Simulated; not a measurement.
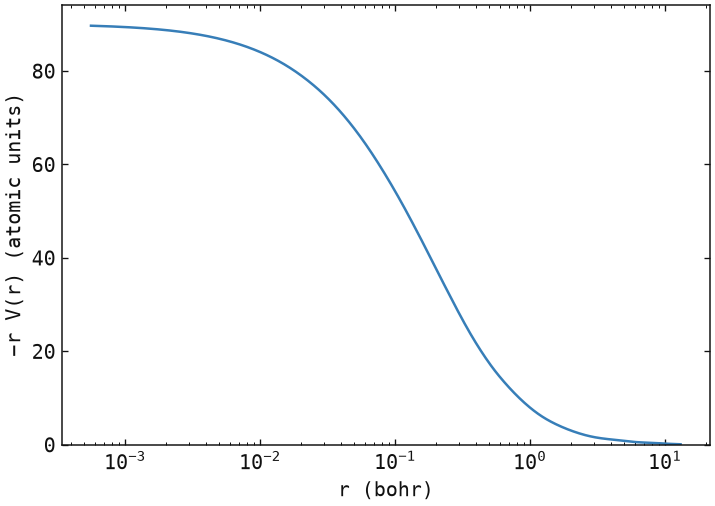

Atomic thorium (Th); electrons: [Rn] 6d2 7s2. Method: scalar-relativistic Kohn-Sham, SOGGA, spin-unpolarised, spherical densities, point nucleus; computed with the in-house radial solver.

The plot shows the screened charge −r V(r) of the Kohn-Sham potential.

**Read the plot.**

Close to the nucleus it reaches 89.7, near the nuclear charge 90. It falls through 45, midway between the nuclear and the ionic charge, at r = 0.15 bohr, and stands at 0.09 at the end of the plot (r = 13 bohr); the net charge is 0. The exact potential would level off one unit above the net charge.

Cost: the run behind this took 0.25 s of wall time on one thread (processor not recorded).
